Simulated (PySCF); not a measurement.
System: C₃H₁₁NSi₂, SMILES N[Si@H]1CCC[SiH2]1.

Simulated rotational absorption lines between 26 and 40 GHz at 10 K: rigid rotor with the equilibrium constants and dipole of one optimised conformer (PBE0-D3(BJ)/def2-SVP, PySCF 2.14.0), commonest isotopes; no centrifugal distortion, hyperfine structure, internal rotation or nuclear-spin weights; lines within 1 MHz of each other are summed. Lines of different type are drawn apart.

Q: What are the rotational constants, and what kind of rotor is it?

A: Rotational constants A, B, C = 2.948, 2.020, 1.473 GHz; Ray's κ = −0.26, an asymmetric top on the prolate side.

Q: Which dipole components drive the lines?

A:
|μa|, |μb|, |μc| = 0.96, 0.47, 0.41 D; a-type lines carry 79 % of the intensity in this range.

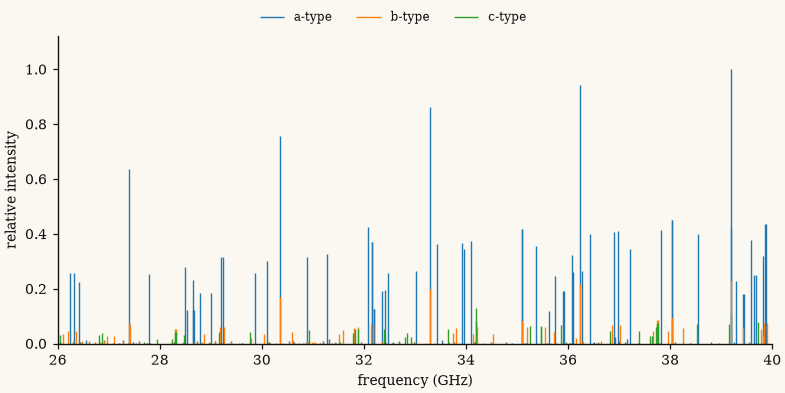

Note: coarse grid, loose stop and no frequency check, small forces are noise and the end may be a saddle.

Time and hardware: the PBE0-D3(BJ)/def2-SVP geometry optimisation behind this (17 atoms in its input) needed 60 s of wall time on one thread (processor not recorded).
